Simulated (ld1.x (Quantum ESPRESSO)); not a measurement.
# Pseudopotential generation for F: ultrasoft, PBE

Do these settings give a usable potential? It is generated, then checked for transferability, scattering, ghosts and hardness.

Method: ld1.x (Quantum ESPRESSO) 7.5, PBE, scalar-relativistic.

### 1 The atom and the settings

Typed settings, in words:

- element: fluorine (F, Z = 9)
- type: ultrasoft
- frozen core: [He]
- valence charge: 7
- reference configuration: 2s2 2p5
- partial waves: 2s (bound): rcut 0.65, rcutus 0.80 bohr; 2s channel at -1.8 Ry: rcut 0.65, rcutus 0.80 bohr; 2p (bound): rcut 1.00, rcutus 1.05 bohr; 2p channel at 0.6 Ry: rcut 1.00, rcutus 1.05 bohr; 3d channel at -0.1 Ry: rcut 0.80, rcutus 1.22 bohr
- local potential: all-electron potential smoothed inside 1.00 bohr (lloc = -1)
- core correction: not asked for
- augmentation charge: PSQ, inside the norm-conserving radii

The nodes and maxima of the atom's own shells, from an earlier all-electron run, set the scale for the radii.

All-electron outer shells of the reference configuration (PBE, scalar-relativistic, ld1.x):

| shell | level (eV) | outermost node (bohr) | outermost maximum (bohr) |
| --- | --- | --- | --- |
| 1s | -663.37 | – | 0.11 |
| 2s | -29.90 | 0.24 | 0.76 |
| 2p | -11.11 | – | 0.71 |

### 2 The generation run

File F.in:

```
 &input
   title='F', zed=9., rel=1, dft='PBE', iswitch=3,
   config='[He] 2s2 2p5 3d-2',
   nld=3, rlderiv=1.35, eminld=-4.0, emaxld=5.0, deld=0.02
 /
 &inputp
   pseudotype=3, tm=.true., lloc=-1, rcloc=1.00,
   nlcc=.false.,
   which_augfun='PSQ', rmatch_augfun_nc=.true.,
   file_pseudopw='F.UPF', file_wfcaegen='ae.wfc', file_wfcncgen='nc.wfc', file_beta='beta', file_chi='chi', file_wfcusgen='us.wfc'
 /
5
2S  1  0   2.00   0.00  0.65  0.80  0.0
2S  1  0   0.00  -1.80  0.65  0.80  0.0
2P  2  1   5.00   0.00  1.00  1.05  0.0
2P  2  1   0.00   0.60  1.00  1.05  0.0
3D  3  2  -2.00  -0.10  0.80  1.22  0.0
 &test
   configts(1)='2s2 2p5'
 /
```

Launch:

```sh
$ ld1.x < F.in > F.out
```

What the program wrote to F.out (without the banner and most projector matrices):

```text
     Program LD1 v.7.5

     !!!!!!!!!!!!!!!!!!! WARNING !!!!!!!!!!!!!!!!!!!!!!!
     Message from routine ld1_readin:
     US requires at least two energies per channel 3D
     !!!!!!!!!!!!!!!!!!!!!!!!!!!!!!!!!!!!!!!!!!!!!!!!!!!
     --------------------------- All-electron run ----------------------------

     F
     scalar relativistic calculation

     atomic number is  9.00
     dft =PBE   lsd =0 sic =0 latt =0  beta=0.20 tr2=1.0E-14
     Exchange-correlation= PBE
                           (   1   4   3   4   0   0   0)
     mesh =1105 r(mesh) =  99.76081 a.u. xmin = -7.00 dx = 0.01250
     1 Ry =  13.60569312 eV, c = 137.03599908

     n l     nl                  e(Ry)          e(Ha)          e(eV)
     1 0     1S 1( 2.00)       -48.7570       -24.3785      -663.3734
     2 0     2S 1( 2.00)        -2.1976        -1.0988       -29.8996
     2 1     2P 1( 5.00)        -0.8167        -0.4083       -11.1117

     final scf error:  7.2E-15 reached in  26 iterations

     Etot =    -199.489330 Ry,     -99.744665 Ha,   -2714.190601 eV

     Ekin =     199.322998 Ry,      99.661499 Ha,    2711.927537 eV
     Encl =    -477.724055 Ry,    -238.862027 Ha,   -6499.766885 eV
     Eh   =      99.339620 Ry,      49.669810 Ha,    1351.584389 eV
     Exc  =     -20.427893 Ry,     -10.213946 Ha,    -277.935642 eV

     normalization and overlap integrals

     s(1S/1S) =  1.000000  <r> =   0.1763  <r2> =    0.0420  r(max) =   0.1139
     s(2S/2S) =  1.000000  <r> =   1.0034  <r2> =    1.2282  r(max) =   0.7617
     s(2P/2P) =  1.000000  <r> =   1.1050  <r2> =    1.6384  r(max) =   0.7066

     ------------------------ End of All-electron run ------------------------

     --------------------- Generating US pseudopotential ---------------------

      Generating local potential from pseudized AE potential:
      Matching radius rcloc =   1.0000

      Local pseudo, rcloc= 1.003 Estimated cut-off energy=    24.52 Ry
      Wfc-us  2S rcutus= 0.801  Estimated cut-off energy=    69.99 Ry
      Wfc-us  2S rcutus= 0.801  Estimated cut-off energy=    70.71 Ry
      Wfc-us  2P rcutus= 1.054  Estimated cut-off energy=    69.52 Ry
      Wfc-us  2P rcutus= 1.054  Estimated cut-off energy=    75.73 Ry
      Wfc-us  3D rcutus= 1.225  Estimated cut-off energy=    67.40 Ry

     Q pseudized with Bessel functions
     Expected ecutrho=     689.0339 due to l1=  1   l2=  2

     ------------------- End of pseudopotential generation -------------------

     [... the all-electron block is printed once more ...]


     Computing logarithmic derivative in   1.34520
     Computing logarithmic derivative in   1.34520
     Computing the partial wave expansion
     R is outside the sphere for l=    0 j= 0.00
     R is outside the sphere for l=    0 j= 0.00
     R is outside the sphere for l=    1 j= 0.00
     R is outside the sphere for l=    1 j= 0.00
     R is outside the sphere for l=    2 j= 0.00

     ---------------------- Testing the pseudopotential ----------------------

     F
     scalar relativistic calculation

     atomic number is  9.00   valence charge is  7.00
     dft =PBE   lsd =0 sic =0 latt =0  beta=0.20 tr2=1.0E-14
     mesh =1105 r(mesh) =  99.76081 xmin = -7.00 dx = 0.01250

     n l     nl             e AE (Ry)        e PS (Ry)    De AE-PS (Ry)
     1 0     2S   1( 2.00)       -2.19758       -2.19760        0.00002
     2 1     2P   1( 5.00)       -0.81670       -0.81671        0.00001

     eps = 5.3E-16  iter =  4

     Etot =    -199.489330 Ry,     -99.744665 Ha,   -2714.190601 eV
     Etotps =   -48.367833 Ry,     -24.183916 Ha,    -658.077888 eV

     Ekin =      26.749137 Ry,      13.374569 Ha,     363.940554 eV
     Encl =    -111.179565 Ry,     -55.589782 Ha,   -1512.675037 eV
     Ehrt =      42.562743 Ry,      21.281371 Ha,     579.095615 eV
     Ecxc =      -8.988842 Ry,      -4.494421 Ha,    -122.299423 eV
     Epseu=       2.488694 Ry,       1.244347 Ha,      33.860403 eV

     ---------------------- End of pseudopotential test ----------------------
```

Wall time 3 s (1 thread, shared host). This counts the later configuration tests of the new file too.

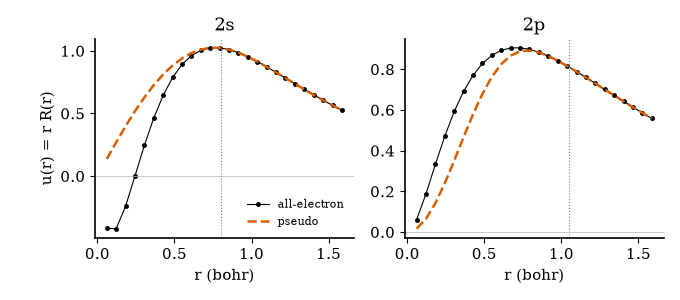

Bound waves of the atom and their pseudo partners (2s, 2p), with the matching radii dotted. The curves join 26 sampled radii.

### 3 Transferability test

File F.test.in:

```
 &input
   title='F', zed=9., rel=1, dft='PBE', iswitch=2,
   config='[He] 2s2 2p5 3d-2'
 /
 &test
   file_pseudo='F.UPF', nconf=8,
   configts(1)='2s2 2p5',
   configts(2)='2s2 2p4',
   configts(3)='2s2 2p3',
   configts(4)='2s2 2p2',
   configts(5)='2s1 2p5',
   configts(6)='2s1 2p6',
   configts(7)='2s2 2p5.3',
   configts(8)='2s2 2p1'
 /
```

Launch:

```sh
$ ld1.x < F.test.in > F.test.out
```

F.test.out, the pseudopotential blocks:

```text
     ---------------------- Testing the pseudopotential ----------------------

     F
     scalar relativistic calculation

     atomic number is  9.00   valence charge is  7.00
     dft =PBE   lsd =0 sic =0 latt =0  beta=0.20 tr2=1.0E-14
     mesh =1105 r(mesh) =  99.76081 xmin = -7.00 dx = 0.01250

     n l     nl             e AE (Ry)        e PS (Ry)    De AE-PS (Ry)
     1 0     2S   1( 2.00)       -2.19758       -2.19760        0.00002
     2 1     2P   1( 5.00)       -0.81670       -0.81671        0.00001

     eps = 5.3E-16  iter =  4

     Etot =    -199.489330 Ry,     -99.744665 Ha,   -2714.190600 eV
     Etotps =   -48.367833 Ry,     -24.183916 Ha,    -658.077888 eV

     Ekin =      26.749137 Ry,      13.374569 Ha,     363.940554 eV
     Encl =    -111.179565 Ry,     -55.589782 Ha,   -1512.675037 eV
     Ehrt =      42.562743 Ry,      21.281371 Ha,     579.095615 eV
     Ecxc =      -8.988842 Ry,      -4.494421 Ha,    -122.299423 eV
     Epseu=       2.488694 Ry,       1.244347 Ha,      33.860403 eV

     ---------------------- End of pseudopotential test ----------------------

     ---------------------- Testing the pseudopotential ----------------------

     F
     [...]
     n l     nl             e AE (Ry)        e PS (Ry)    De AE-PS (Ry)
     1 0     2S   1( 2.00)       -3.48292       -3.48332        0.00040
     2 1     2P   1( 4.00)       -2.08065       -2.08235        0.00169

     eps = 4.4E-15  iter =  9

     Etot =    -198.064175 Ry,     -99.032087 Ha,   -2694.800379 eV
     Etotps =   -46.941957 Ry,     -23.470979 Ha,    -638.677868 eV
     dEtot_ae =       1.425155 Ry
     dEtot_ps =       1.425875 Ry,   Delta E=      -0.000720 Ry

     [...]
     ---------------------- End of pseudopotential test ----------------------

     ---------------------- Testing the pseudopotential ----------------------

     F
     [...]
     n l     nl             e AE (Ry)        e PS (Ry)    De AE-PS (Ry)
     1 0     2S   1( 2.00)       -4.99731       -4.99982        0.00251
     2 1     2P   1( 3.00)       -3.60167       -3.60814        0.00647  !

     eps = 9.3E-15  iter = 10

     Etot =    -195.242940 Ry,     -97.621470 Ha,   -2656.415526 eV
     Etotps =   -44.116792 Ry,     -22.058396 Ha,    -600.239538 eV
     dEtot_ae =       4.246390 Ry
     dEtot_ps =       4.251040 Ry,   Delta E=      -0.004651 Ry

     [...]
     ---------------------- End of pseudopotential test ----------------------

     ---------------------- Testing the pseudopotential ----------------------

     F
     [...]
     n l     nl             e AE (Ry)        e PS (Ry)    De AE-PS (Ry)
     1 0     2S   1( 2.00)       -6.70364       -6.70982        0.00618  !
     2 1     2P   1( 2.00)       -5.34782       -5.36091        0.01309  !

     eps = 7.2E-15  iter =  8

     Etot =    -190.786158 Ry,     -95.393079 Ha,   -2595.777923 eV
     Etotps =   -39.650047 Ry,     -19.825023 Ha,    -539.466365 eV
     dEtot_ae =       8.703171 Ry
     dEtot_ps =       8.717786 Ry,   Delta E=      -0.014615 Ry

     [...]
     ---------------------- End of pseudopotential test ----------------------

     ---------------------- Testing the pseudopotential ----------------------

     F
     [...]
     n l     nl             e AE (Ry)        e PS (Ry)    De AE-PS (Ry)
     1 0     2S   1( 1.00)       -3.49542       -3.49477       -0.00065
     2 1     2P   1( 5.00)       -2.08974       -2.08959       -0.00014

     eps = 3.8E-15  iter =  7

     Etot =    -196.660171 Ry,     -98.330085 Ha,   -2675.697933 eV
     Etotps =   -45.538848 Ry,     -22.769424 Ha,    -619.587595 eV
     dEtot_ae =       2.829159 Ry
     dEtot_ps =       2.828984 Ry,   Delta E=       0.000175 Ry

     [...]
     ---------------------- End of pseudopotential test ----------------------

     ---------------------- Testing the pseudopotential ----------------------

     F
     [...]
     n l     nl             e AE (Ry)        e PS (Ry)    De AE-PS (Ry)
     1 0     2S   1( 1.00)       -2.23280       -2.23279       -0.00001
     2 1     2P   1( 6.00)       -0.84819       -0.84764       -0.00055

     eps = 9.4E-15  iter =  7

     Etot =    -198.106554 Ry,     -99.053277 Ha,   -2695.376983 eV
     Etotps =   -46.984779 Ry,     -23.492390 Ha,    -639.260491 eV
     dEtot_ae =       1.382775 Ry
     dEtot_ps =       1.383053 Ry,   Delta E=      -0.000278 Ry

     [...]
     ---------------------- End of pseudopotential test ----------------------

     ---------------------- Testing the pseudopotential ----------------------

     F
     [...]
     n l     nl             e AE (Ry)        e PS (Ry)    De AE-PS (Ry)
     1 0     2S   1( 2.00)       -1.86725       -1.86734        0.00009
     2 1     2P   1( 5.30)       -0.49676       -0.49668       -0.00008

     eps = 3.8E-16  iter =  6

     Etot =    -199.685554 Ry,     -99.842777 Ha,   -2716.860368 eV
     Etotps =   -48.564062 Ry,     -24.282031 Ha,    -660.747730 eV
     dEtot_ae =      -0.196224 Ry
     dEtot_ps =      -0.196230 Ry,   Delta E=       0.000005 Ry

     [...]
     ---------------------- End of pseudopotential test ----------------------

     ---------------------- Testing the pseudopotential ----------------------

     F
     [...]
     n l     nl             e AE (Ry)        e PS (Ry)    De AE-PS (Ry)
     1 0     2S   1( 2.00)       -8.57765       -8.58509        0.00744  !
     2 1     2P   1( 1.00)       -7.29740       -7.31078        0.01338  !

     eps = 5.7E-17  iter =  9

     Etot =    -184.479831 Ry,     -92.239915 Ha,   -2509.975963 eV
     Etotps =   -33.329098 Ry,     -16.664549 Ha,    -453.465480 eV
     dEtot_ae =      15.009499 Ry
     dEtot_ps =      15.038735 Ry,   Delta E=      -0.029236 Ry

     [...]
     ---------------------- End of pseudopotential test ----------------------
```

The tests as a table, with energies relative to 2s2 2p5.

```tsv
valence configuration	charge	ΔE all-electron (eV)	error AE − PS (meV)
2s2 2p4	+1	19.390	-9.8
2s2 2p3	+2	57.775	-63
2s2 2p2	+3	118.413	-199
2s1 2p5	+1	38.493	+2.4
2s1 2p6	0	18.814	-3.8
2s2 2p5.3	-0.3	-2.670	+0.1
2s2 2p1	+4	204.215	-398
```

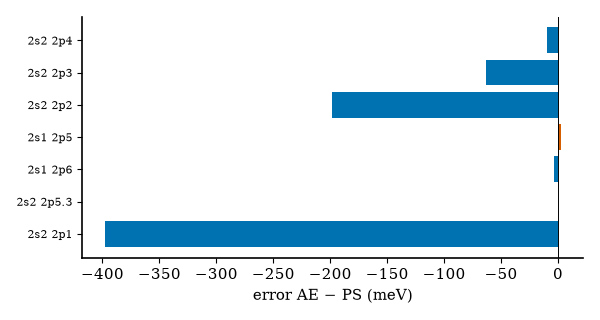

Error of the potential in each test configuration.

### 4 Logarithmic derivatives

Taken from the files of the generation run. The phase is arctan(r·u′/u) with u = r·R, unwrapped, with energies in Ry. A pole is an energy at which the radial function vanishes at the test radius. The pseudo phase is shifted by a multiple of π to meet the all-electron one at the reference energy. Levels narrower than the energy grid can be missing from the poles. The last column is the largest difference on the grid between −1 and +1 Ry.

| channel | radius (bohr) | reference (Ry) | poles AE | poles PS | window around the reference with phases within 0.05 rad (Ry) | largest difference near zero (rad) |
| --- | --- | --- | --- | --- | --- | --- |
| s | 1.34 | -2.20 | 0.02 | 0.02 | the whole range | 0.000 |
| p | 1.34 | -0.82 | 1.12 | 1.12 | the whole range | 0.000 |
| d | 1.34 | -0.10 | none | none | the whole range | 0.000 |

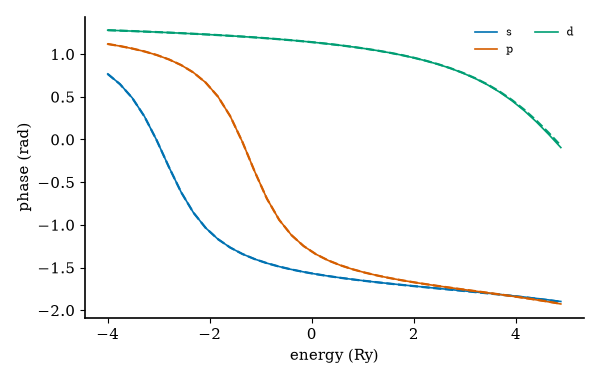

All-electron (solid) and pseudo (dashed) phases against energy.

### 5 Plane-wave convergence, by spherical Bessel functions

A separate test, outside the generator: the pseudo-atom's Hamiltonian at the reference potential is diagonalised in spherical Bessel functions j_l(qr) that vanish at 20 bohr, with q² up to the cutoff.

All-electron valence levels (Ry): 2s -2.1976, 2p -0.8167. The lowest levels of each channel (Ry) by cutoff; the last column sums, over occupied levels, occupation times the distance from the level at 400 Ry. A positive value at high cutoff is not a bound level.

```csv
cutoff (Ry),s #1,p #1,d #1,f #1,Σ f·Δε (mRy)
8,-1.9845,-0.0211,0.0803,0.1209,4404.5
18,-2.1888,-0.3224,0.0803,0.1209,2489.4
35,-2.1968,-0.7306,0.0803,0.1209,432.2
60,-2.1973,-0.8135,0.0803,0.1209,16.8
70,-2.1973,-0.8160,0.0803,0.1209,4.1
100,-2.1974,-0.8164,0.0803,0.1209,1.8
120,-2.1975,-0.8166,0.0803,0.1209,0.6
160,-2.1976,-0.8167,0.0803,0.1209,0.3
400,-2.1976,-0.8167,0.0803,0.1209,0.0
```

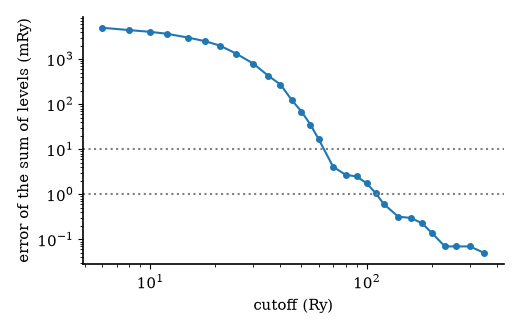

Occupation-weighted error of the valence levels against the cutoff; the dotted lines mark 10 and 1 mRy.

The sum stays within 10 mRy from 70 Ry and within 1 mRy from 120 Ry. The sum leaves out empty levels, which can need more. Ghost test: no level below the all-electron spectrum of its channel (s, p, d, f tested).

### 6 Summary of results

| quantity | value |
| --- | --- |
| cutoffs for 10 and 1 mRy, occupied levels | 70 Ry and 120 Ry |
| bound ghosts | none found |
| largest test error (AE − PS) | -398 meV, for 2s2 2p1 |
| largest phase difference near zero energy, channels read | 0.000 rad |
| lowest eigenvalue of the overlap (Bessel basis) | 0.545 (s) |
| density cutoff estimated by the generator | 689 Ry |

What this shows: By total energies transferability is fair for so large an energy: the largest error is 398 meV on 204.2 eV, for 2s2 2p1. That test lies far up in energy; among those under 40 eV, nearer to bonding, the largest error is 9.8 meV. It counts as of middling hardness, with 70 Ry needed at the looser tolerance. The slowest occupied level is 2p: taken alone it needs 70 Ry to come within 1 mRy, against 30 Ry for 2s. It is free of bound ghosts as far as tested. Near zero energy the phases of the channels with partial waves agree within 0.001 rad. These are tests on the free atom; a crystal test is still owed.
